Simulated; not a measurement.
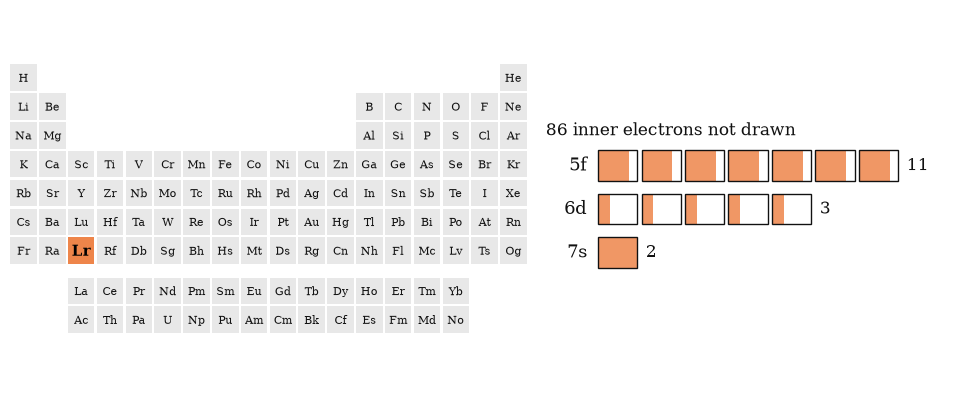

Figure 1. Left, the place of lawrencium in the periodic table; right, the outer shells as the input fills them: a box for each of the 2l + 1 orbitals, shaded by the share of the shell that is filled, with the electron count at the right.

**Atomic calculation, with input and output: Lr⁺**

The Lr⁺ ion in the configuration [Rn] 5f11 6d3 7s2 (high spin). Computed at this level: scalar-relativistic Kohn-Sham, LDA (Slater exchange, Perdew-Wang correlation), spin-polarised, spherical densities, point nucleus (the in-house radial solver).

Key numbers:

- outcome: converged
- total energy: −37529.1818 hartree
- kinetic energy: 47007.8916 hartree
- electron–nucleus energy: −97593.5867 hartree
- Hartree energy: 13620.1402 hartree
- exchange–correlation energy: −563.626782 hartree
- radius at density 0.001 e/bohr³: 4.51 bohr
- SCF iterations: 14
- hardware: 1 CPU thread, shared host

The input:
```
Z 103
configuration [Rn] 5f11 6d3 7s2
relativity scalar-relativistic
functional lda,pw
spin polarised
nucleus point
c 137.035999084
```

Energies in input and log are in hartree, lengths in bohr.

Output:
```
1s      1   1.0000       -5669.15620925
2s      1   1.0000       -1110.08963233
2p      1   3.0000        -876.47554642
3s      1   1.0000        -290.73223600
3p      1   3.0000        -227.60254013
3d      1   5.0000        -182.88445228
4s      1   1.0000         -79.48620575
4p      1   3.0000         -59.00587555
4d      1   5.0000         -41.97626175
4f      1   7.0000         -25.08526666
5s      1   1.0000         -19.45096044
5p      1   3.0000         -12.79378332
5d      1   5.0000          -6.83592378
5f      1   7.0000          -1.34987619
6s      1   1.0000          -3.42401349
6p      1   3.0000          -1.77088368
6d      1   3.0000          -0.47773588
7s      1   1.0000          -0.52846786
1s      2   1.0000       -5669.15623227
2s      2   1.0000       -1110.08582700
2p      2   3.0000        -876.47191636
3s      2   1.0000        -290.71129899
3p      2   3.0000        -227.58026212
3d      2   5.0000        -182.86524666
4s      2   1.0000         -79.46943069
4p      2   3.0000         -58.99018340
4d      2   5.0000         -41.95881463
4f      2   7.0000         -25.06226972
5s      2   1.0000         -19.38842163
5p      2   3.0000         -12.71956359
5d      2   5.0000          -6.75503468
5f      2   4.0000          -1.26499382
6s      2   1.0000          -3.34193025
6p      2   3.0000          -1.68977489
6d      2   0.0000          -0.40930775
7s      2   1.0000          -0.47853780
Etot -37529.18175721614
Ekin 47007.891588709885
Encl -97593.58674429503
Eh 13620.140180562943
Exc -563.6267821939382
err 1.7852848667454593e-08
it 14
```

Orbitals:

| orbital | occupation | energy (eV) | ⟨r⟩ (bohr) | outer maximum (bohr) |
| --- | --- | --- | --- | --- |
| 1s down | 1 | −154265.6 | 0.01138 | 0.00646 |
| 1s up | 1 | −154265.6 | 0.01138 | 0.00646 |
| 2s up | 1 | −30207.1 | 0.04779 | 0.0400 |
| 2s down | 1 | −30207.0 | 0.04779 | 0.0400 |
| 2p up | 3 | −23850.1 | 0.04635 | 0.0357 |
| 2p down | 3 | −23850.0 | 0.04635 | 0.0357 |
| 3s up | 1 | −7911.2 | 0.1239 | 0.115 |
| 3s down | 1 | −7910.7 | 0.1239 | 0.115 |
| 3p up | 3 | −6193.4 | 0.1312 | 0.121 |
| 3p down | 3 | −6192.8 | 0.1312 | 0.121 |
| 3d up | 5 | −4976.5 | 0.1202 | 0.0992 |
| 3d down | 5 | −4976.0 | 0.1202 | 0.0992 |
| 4s up | 1 | −2162.9 | 0.2654 | 0.254 |
| 4s down | 1 | −2162.5 | 0.2655 | 0.254 |
| 4p up | 3 | −1605.6 | 0.2919 | 0.278 |
| 4p down | 3 | −1605.2 | 0.2919 | 0.278 |
| 4d up | 5 | −1142.2 | 0.3014 | 0.280 |
| 4d down | 5 | −1141.8 | 0.3013 | 0.280 |
| 4f up | 7 | −682.605 | 0.2897 | 0.238 |
| 4f down | 7 | −681.979 | 0.2897 | 0.238 |
| 5s up | 1 | −529.288 | 0.5334 | 0.513 |
| 5s down | 1 | −527.586 | 0.5330 | 0.513 |
| 5p up | 3 | −348.137 | 0.6086 | 0.578 |
| 5p down | 3 | −346.117 | 0.6081 | 0.578 |
| 5d up | 5 | −186.015 | 0.6963 | 0.641 |
| 5d down | 5 | −183.814 | 0.6958 | 0.641 |
| 6s up | 1 | −93.172 | 1.136 | 1.05 |
| 6s down | 1 | −90.939 | 1.136 | 1.05 |
| 6p up | 3 | −48.188 | 1.421 | 1.27 |
| 6p down | 3 | −45.981 | 1.422 | 1.27 |
| 5f up | 7 | −36.732 | 0.9185 | 0.749 |
| 5f down | 4 | −34.422 | 0.9185 | 0.749 |
| 7s up | 1 | −14.380 | 2.849 | 2.52 |
| 7s down | 1 | −13.022 | 2.946 | 2.58 |
| 6d up | 3 | −13.000 | 2.170 | 1.75 |
| 6d down | 0 | −11.138 | 2.245 | 1.77 |

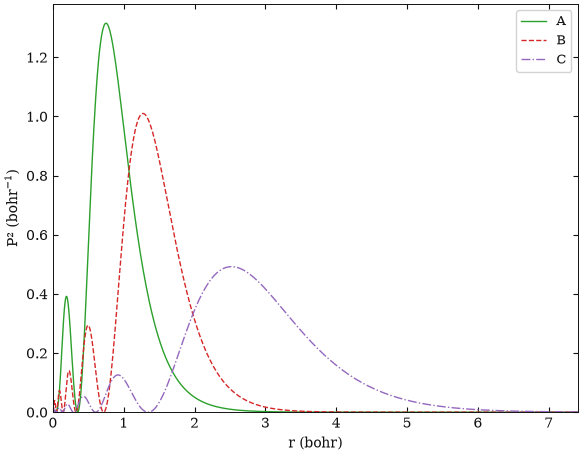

Figure 2. The radial probability densities P² of 5f up, 6p up and 7s up. A is 5f up; B is 6p up; C is 7s up. 5f up: outer maximum at 0.749 bohr, ⟨r⟩ = 0.918 bohr, 1 node, eigenvalue −36.7 eV; 6p up: outer maximum at 1.27 bohr, ⟨r⟩ = 1.42 bohr, 4 nodes, eigenvalue −48.2 eV; 7s up: outer maximum at 2.52 bohr, ⟨r⟩ = 2.85 bohr, 6 nodes, eigenvalue −14.4 eV. The innermost lobes are too small to be seen at this scale.

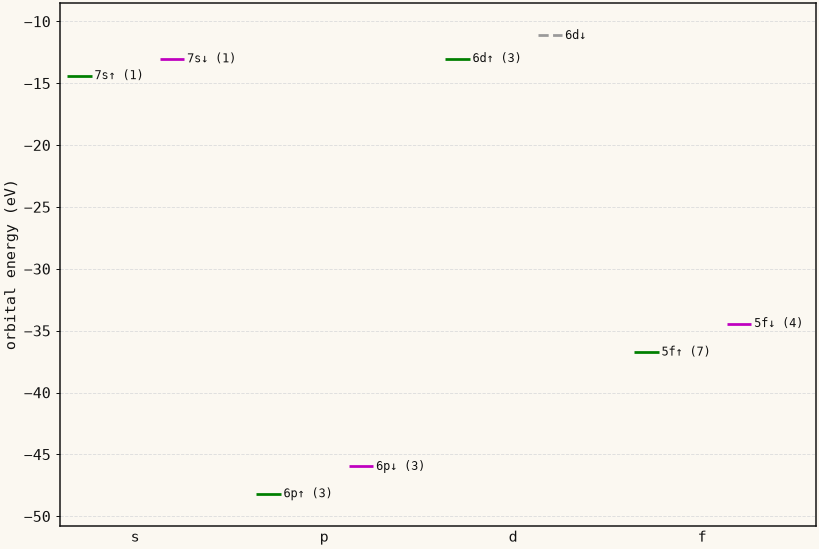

Figure 3. The outer levels are drawn by angular momentum (occupations in brackets, up spins at the left of each column and down spins at the right, empty levels dashed). The highest occupied level is 6d up at −13.0 eV. The highest 5 occupied levels, from the top down, are 6d up (−13.0 eV), 7s down (−13.0 eV), 7s up (−14.4 eV), 5f down (−34.4 eV), 5f up (−36.7 eV). The lowest empty level drawn is 6d down at −11.1 eV. The largest exchange splitting (down less up) among the shells drawn in both spins is that of 5f, 2.31 eV. The open 5f shell lies under a filled one.

Cost: the run behind this needed 0.42 s of wall time on one thread (processor not recorded).
